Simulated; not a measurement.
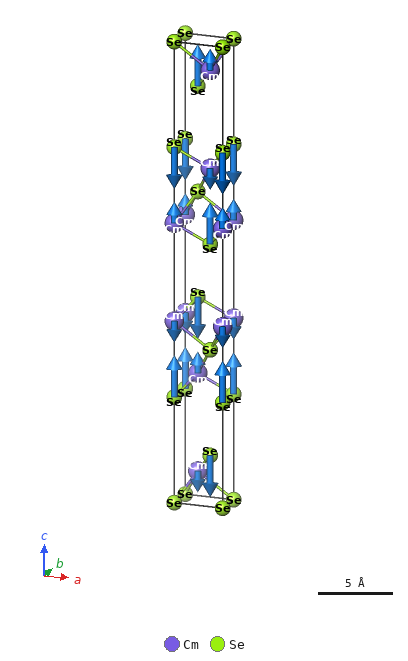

This is a relaxation of solid Cm2Se3 (built on the Bi2Te3 type). The starting structure is drawn; blue arrows show the displacements (the part carried along by the change of the cell is left out), 100 times their true length.

The picture is a ball-and-stick view of the conventional cell (3 times the calculation's cell), seen slightly off an axis. Lengths and directions refer to the drawn axes.

Case: volume 33.086 Å^3/atom.

Computed with DFT PBE, scalar-relativistic, plane waves, PAW.

Input file:
```yaml
crystal:
  lattice:
    - [2.1342312399, 1.2321989809, 10.4843714309]
    - [-2.1342312399, 1.2321989809, 10.4843714309]
    - [0.0, -2.4643979617, 10.4843714309]
  atoms:
    - { symbol: Cm, position: [0.3938460156, 0.3938460156, 0.3938460156], spin: 7.31 }
    - { symbol: Cm, position: [0.6061539844, 0.6061539844, 0.6061539844], spin: 7.31 }
    - { symbol: Se, position: [0.0, 0.0, 0.0] }
    - { symbol: Se, position: [0.2289912644, 0.2289912644, 0.2289912644] }
    - { symbol: Se, position: [0.7710087356, 0.7710087356, 0.7710087356] }
basis:
  ecutwfc: 420
  ecutrho_ratio: 4
kpoints:
  mp_grid: { grid: [6, 6, 6] }
hamiltonian:
  xc: pbe
scf:
  occupations: { method: gaussian, width: 0.05 }
output:
  forces: true
  stress: true
  eigenvalues: true
  populations: true
magnetization:
  spin_polarized: true
relax:
  f_tol: 0.01
  max_steps: 40
  cell: { stress_tol: 0.1, fix: [volume] }
```

Atoms of which element are displaced furthest, and by how much?

Selenium: up to 0.029 Å, against 0.015 Å for curium.

What did the optimiser do to the structure, and how much energy did it gain?

The largest moves relative to the cell, 0.029 Å, are those of Se4 and Se5. Se4 goes along +c. Largest moves by element: Se 0.029 Å, Cm 0.015 Å. The drawn cell changes at constant volume: a = b 4.268 → 4.259 Å (−0.2 %), c 31.453 → 31.592 Å (+0.4 %). Near-neighbour distances that change, for instance: Cm1–Se5 2.824 → 2.815 Å, Cm1–Se3 3.114 → 3.106 Å. The space group stays R-3m (No. 166). After 1 accepted move (3 points after the start) the energy has fallen by 2.3 meV per cell of the calculation. The largest force component goes from 0.078 to 0.0082 eV/Å. Pressure: −0.46 GPa at the start and −0.05 GPa at the end. The line search rejected the trial step at point 1 of the run. The SCF was repeated once at an unchanged geometry on a basis and grid sized afresh for the cell, which shifted the energy by less than 0.05 meV per cell of the calculation at most. The run may lie on a higher electronic state than the lowest, so the end point isn't shown to be the ground-state structure. The run took roughly 5 core-minutes on a shared host.
